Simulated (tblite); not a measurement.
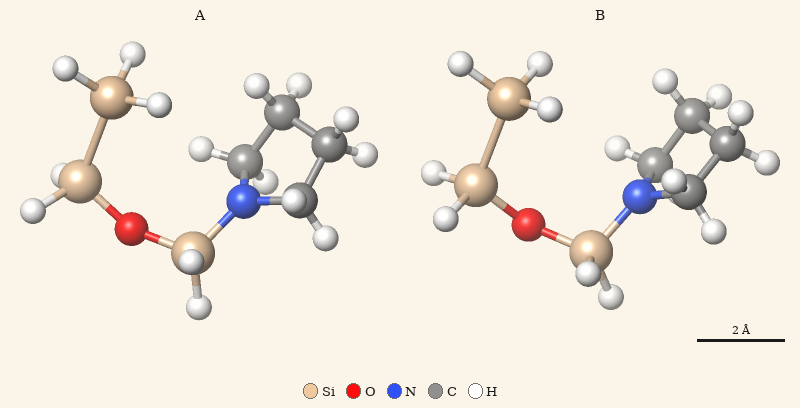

Two geometries of C₄H₁₅NOSi₃, drawn at one scale. One is the start of a relaxation, the other its converged end. The picture is a ball-and-stick view, seen face on.

Method: GFN2-xTB geometry optimisation, gas phase (tblite 0.8.0). 

Q: Which of the two is the end point?

A: Structure A is the relaxed one. The atom that moves furthest after the best rigid fit is an H atom (0.92 Å). Largest moves by element: H 0.92 Å, C 0.36 Å, Si 0.35 Å, O 0.33 Å, N 0.18 Å. Some distances before and after: O–Si 1.658 → 1.618 Å, H–Si 1.500 → 1.469 Å, C–C 1.504 → 1.530 Å, C–N 1.464 → 1.449 Å. Among the angles between lasting bonds that change: Si–O–Si 137.7° → 150.5°, N–Si–H 107.6° → 116.8°, O–Si–H 110.6° → 102.2°. Among other motions, torsion angles change about O–Si by about 35°, Si–Si by about 35°, N–Si by about 20°. After 144 geometry steps the energy has fallen by 0.295 eV.

Timing: the GFN2-xTB geometry optimisation behind this (24 atoms in its input) needed 3.1 s of wall time on one thread of Arm Neoverse N1, with a peak memory of 0.18 GiB. The host was shared with other jobs.
